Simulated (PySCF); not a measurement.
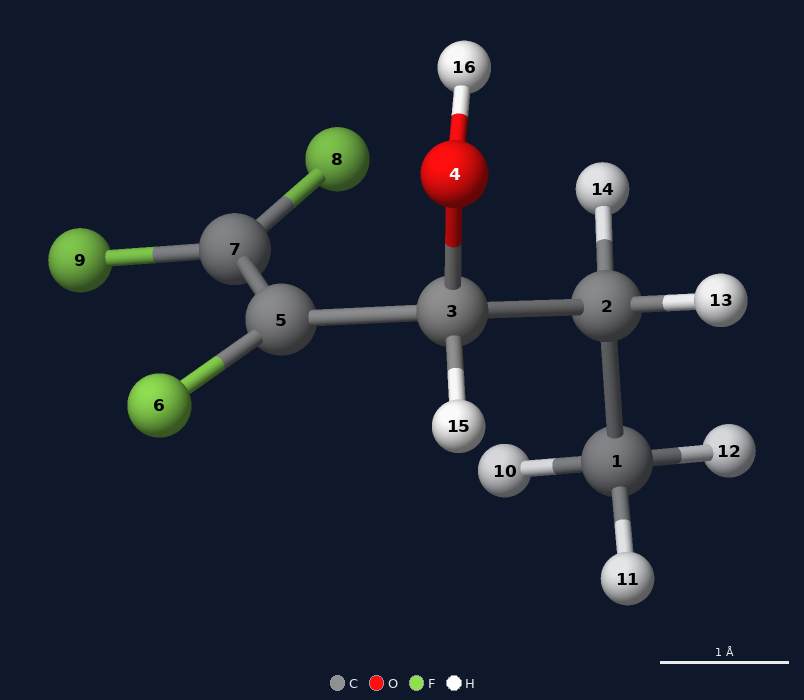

Numbered structure. Geometry: an image of a reaction path computed with GFN2-xTB, not a minimum.

Question: Describe the coordination of atom 7.

Answer: C7 has 3 neighbours (C5 at 1.33, F8 at 1.33, F9 at 1.33 Å); the arrangement is trigonal planar.

Question: Describe the coordination of atom 5.

Answer: C5 has 3 neighbours (C3 at 1.52, F6 at 1.35, C7 at 1.33 Å); the arrangement is trigonal planar.

Question: Describe the coordination of atom 1.

Answer: C1 has 4 neighbours (C2 at 1.52, H10 at 1.09, H11 at 1.09, H12 at 1.09 Å); the arrangement is tetrahedral.

Question: How are the neighbours of atom 4 arranged?

Answer: O4 has 2 neighbours (C3 at 1.41, H16 at 0.96 Å); the arrangement is bent.

Question: What is the dihedral angle C1–C2–C3–O4?

Answer: 175° in size, that is anti.

Timing: the PBE0/pcSseg-1 NMR shielding run behind this (16 atoms in its input) took 21 s of wall time on one thread of Intel Xeon Platinum 8581C, with a peak memory of 0.84 GiB. The host was shared with other jobs, which can slow a run.
